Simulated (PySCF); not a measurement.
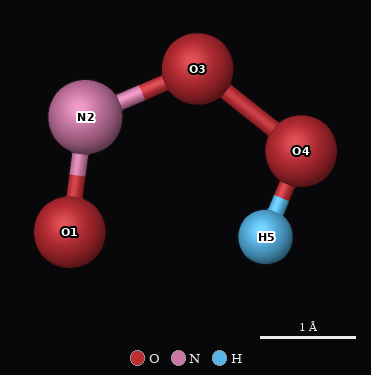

Starting structure of NHO3. A ball-and-stick model, seen at a tilt.

The start comes from GFN2-xTB. Its atoms were then displaced at random by about 0.01 Å.

All numbers below come from PBE0-D3(BJ)/def2-SVP geometry optimisation, gas phase (PySCF 2.14.0, density-fitted response routines).

```xyz
5

O     1.2170   -0.7269   -0.3683
N     1.0380    0.4706   -0.1869
O    -0.1502    0.9518   -0.0874
O    -1.2288    0.0776   -0.1892
H    -0.8424   -0.8072   -0.3445
```

**What does the optimiser find from here?**

After 15 geometry steps the energy has fallen by 0.221 eV. O1 moves most after the best rigid fit: 0.15 Å. By element the largest moves are O 0.15 Å, H 0.14 Å, N 0.03 Å. Some distances before and after: N2–O3 1.286 → 1.345 Å, O1–N2 1.224 → 1.183 Å, O4–H5 0.978 → 0.987 Å. Bond angles that change, for instance: O1–N2–O3 120.8° → 114.4°, O3–O4–H5 105.9° → 101.1°, N2–O3–O4 118.4° → 114.5°.

Final geometry:

```xyz
5

O     1.0711   -0.7236   -0.3688
N     1.0575    0.4454   -0.1892
O    -0.1737    0.9760   -0.0814
O    -1.2131    0.0527   -0.1996
H    -0.7082   -0.7845   -0.3373
```

The end point in the same view:

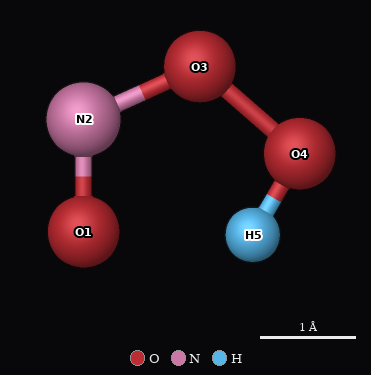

The PBE0-D3(BJ)/def2-SVP geometry optimisation behind this (5 atoms in its input) needed 10 s of wall time on one thread of Intel Xeon 6975P-C, with a peak memory of 0.29 GiB. The host was shared with other jobs.
